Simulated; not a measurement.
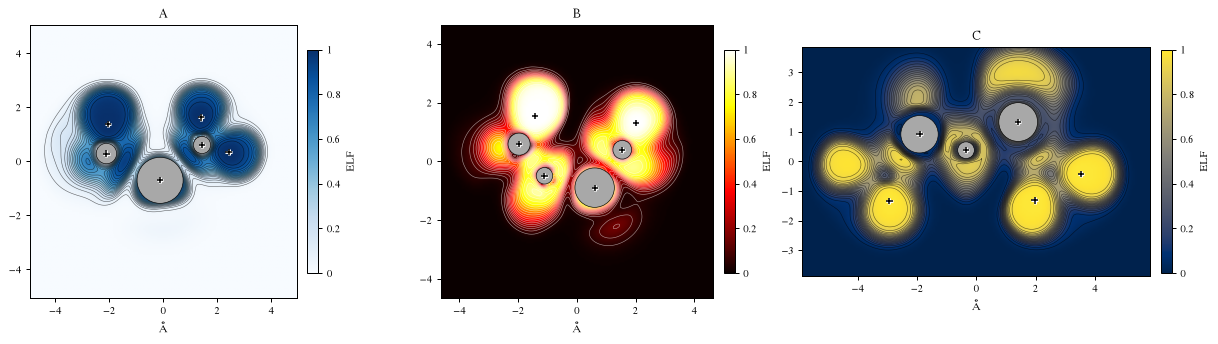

The electron localisation function of 3 systems, each on a plane through atoms (crosses mark nuclei in the plane; grey discs cover the cores).

Level of theory: isolated molecule in a Gaussian basis; Kohn-Sham density functional theory, functional PBE0.

System 1: C2H9OSbSi, the plane of atoms Sb4, O3 and Si5. Geometry: PBE0-D4/def2-SVP; core potentials replace the inner electrons of Sb.

```xyz
14

C     0.3900    2.4727    0.9333
C     0.7704   -3.0132    0.5910
O     0.1109   -0.1787   -0.1253
Sb    0.2883   -1.8710   -1.1750
Si    0.0431    1.4176   -0.5681
H     0.3403    3.5425    0.6748
H    -0.3484    2.2752    1.7254
H     1.3916    2.2605    1.3373
H    -1.3091    1.7572   -1.1238
H     1.0493    1.7108   -1.6449
H    -1.3855   -2.2888   -1.0730
H     0.4962   -4.0687    0.4486
H     0.2001   -2.5877    1.4278
H     1.8462   -2.9403    0.8001
```

System 2: C3H11HfN, the plane of atoms Hf4, N5 and H16. Geometry: PBE0-D4/def2-SVP; core potentials replace the inner electrons of Hf.

```xyz
16

C    -1.7222    0.0710   -1.2662
C    -0.1660   -1.6471    1.4058
C     1.9044    0.0415   -1.0506
Hf    0.0178    0.1560    0.1165
N    -0.1165    1.8220    1.2689
H    -1.7063    0.8943   -2.0042
H    -1.7183   -0.8775   -1.8371
H    -2.6944    0.1285   -0.7432
H    -0.2232   -2.5631    0.7870
H    -1.0661   -1.6336    2.0471
H     0.7040   -1.7636    2.0786
H     2.4179   -0.9246   -0.8815
H     1.7117    0.1189   -2.1378
H     2.6277    0.8382   -0.7938
H     0.5738    2.5636    1.3737
H    -0.9158    2.0552    1.8561
```

System 3: CH8N3OV, the plane of atoms N2, V6 and O5. Geometry: PBE0-D4/def2-SVP.

```xyz
14

C    -0.5295    0.2282    2.3100
N     0.3271    1.5268   -0.8480
N    -1.2288   -0.5696   -1.6615
N     1.7472   -0.8077   -0.9977
O    -0.2614   -0.3874    1.1011
V     0.1423   -0.0363   -0.5713
H    -1.5757    0.0465    2.6187
H    -0.3752    1.3214    2.2577
H     0.1281   -0.1711    3.1041
H     0.4106    2.5411   -0.8775
H    -1.6826   -0.0193   -2.3808
H    -1.5509   -1.5343   -1.6781
H     1.8954   -1.8102   -0.9095
H     2.5403   -0.3572   -1.4384
```

Which map belongs to which system?

Panel A is system 2, C3H11HfN: the plane holds C, Hf, N and H. Hf–N (2.03 Å): the ELF peaks at about 0.90 in the valence shell of N, 0.6 Å from its nucleus, and is about 0.25 at the midpoint. Panel B is system 3, CH8N3OV: the plane holds C, N, O, V and H. C–O (1.38 Å): the ELF peaks at about 0.90 between the atoms, as expected for a shared but strongly polarised pair. Panel C is system 1, C2H9OSbSi: the plane holds O, Sb, Si and H. Si–O (1.66 Å): the ELF peaks at about 0.85 between the atoms, as expected for a shared but strongly polarised pair.

Run times: 3 timed runs behind this (inputs of 14 to 16 atoms) took 5.1 to 19 s of wall time each, on 2 threads of various Intel Xeon processors. Launch command: `dft run input.yaml --threads 2 --pin off --max-ram 6090MiB --events-out events.jsonl --progress --plain --runs-dir runs`. The hosts were shared with other jobs. The program was a development build.
